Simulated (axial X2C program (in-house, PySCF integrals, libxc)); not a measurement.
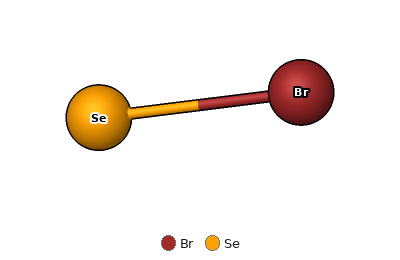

**Figure 1.** The molecule at the reference distance of 2.269 Å.

Run report: BrSe, relativistic diatomic calculation

BrSe, single determinant with M_S = 3/2 and |Λ| = 0 (not the lowest found). Computed at this level: PBE0, spin-free X2C-1e, Br dyall-cv3z, Se dyall-cv3z (cores contracted) (axial X2C program (in-house, PySCF integrals, libxc)).

Input file:
```
{"zs": [35, 34], "q": 0, "bas": ["dyall-cv3z", "dyall-cv3z"], "levels": ["PBE0", "HF", "PBE"], "cc": true, "r0": 2.3, "thr": -2.0, "nmax": 90, "npts": 10, "nst": 2, "ntry": 6}
```

The line is the task of a batch: nuclear charges, charge, bases, the levels to run, a first guess of the distance and further settings. This report covers PBE0 without spin-orbit coupling. The log is that of the reference distance 2.269 Å.

Launched within a batch (the task file carries these settings):
```bash
python <driver script> task.json out
```

Log:
```
spin-free X2C-1e  PBE0
basis functions 204  fitting functions 1165  grid points 5798
iter        total energy     max residual
   1      -5035.371196372     1.62e+00
   2      -5035.646200597     5.34e-03
   3      -5035.646234306     4.63e-03
   4      -5035.646523131     9.90e-04
   5      -5035.646525791     9.65e-04
   6      -5035.646537120     9.67e-05
   7      -5035.646537379     1.32e-05
   8      -5035.646537386     8.63e-06
   9      -5035.646537388     1.90e-06
  10      -5035.646537388     1.55e-06
converged
one-electron -7557.01542127  Coulomb 2424.91429362  exact exchange -44.50266277  xc functional -136.57508764  nuclear repulsion 277.53234068
```

The points of the curve:

| R (Å) | E (hartree) | dipole (D; origin at the first atom, positive when the second is positive) | highest filled (eV) | lowest empty (eV) |
| --- | --- | --- | --- | --- |
| 1.974 | −5035.555992 | −0.22 | −2.93 | −4.04 |
| 2.065 | −5035.595839 | 0.14 | −3.52 | −4.14 |
| 2.133 | −5035.617758 | 0.42 | −3.96 | −4.22 |
| 2.201 | −5035.634297 | 0.71 | −4.38 | −4.31 |
| 2.269 | −5035.646537 | 0.99 | −4.78 | −4.41 |
| 2.348 | −5035.656458 | 1.32 | −5.22 | −4.52 |
| 2.428 | −5035.662703 | 1.63 | −5.62 | −4.63 |
| 2.530 | −5035.666683 | 2.02 | −6.07 | −4.77 |
| 2.655 | −5035.667201 | 2.46 | −6.56 | −4.92 |

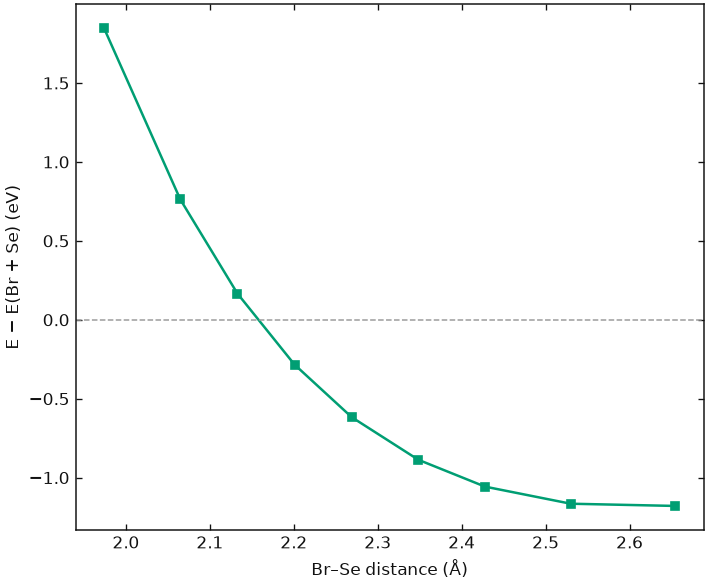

**Figure 2.** Energy at 9 bond lengths, for one set of occupations held fixed; the line joins the points. The lowest point is at 2.65 Å, the end of the range, so no minimum is bracketed. The lowest point lies 1.18 eV below Br + Se.

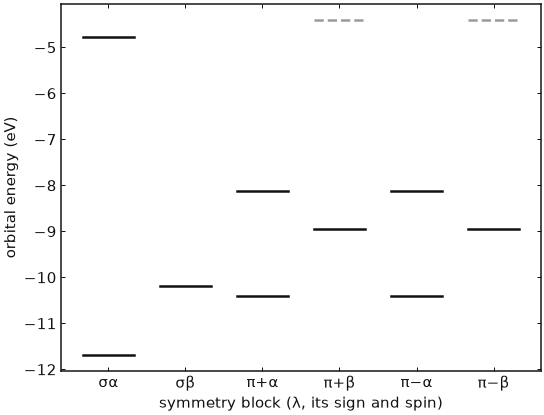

**Figure 3.** Orbital energies near the frontier at 2.27 Å, filled (solid) and empty (dashed); a label such as π−α means λ = −1 and α spin. The highest filled orbital (σα; 42 % Se p, 33 % Br p) lies at −4.78 eV, the lowest empty one (π+β; 77 % Se p, 20 % Br p) at −4.41 eV.

Summary:

```
                    quantity                                                                 value
                     outcome                                                             converged
largest ⟨S²⟩ along the curve                                                                  3.76
                    hardware  1 thread of Arm Neoverse N1, 24 GiB of memory available, shared host
                   wall time                                                                 7.7 s
```

Notes:

Limits: 9 of the 10 points asked for were kept; at some distances an empty level lies below a filled one, since the occupations are held fixed.
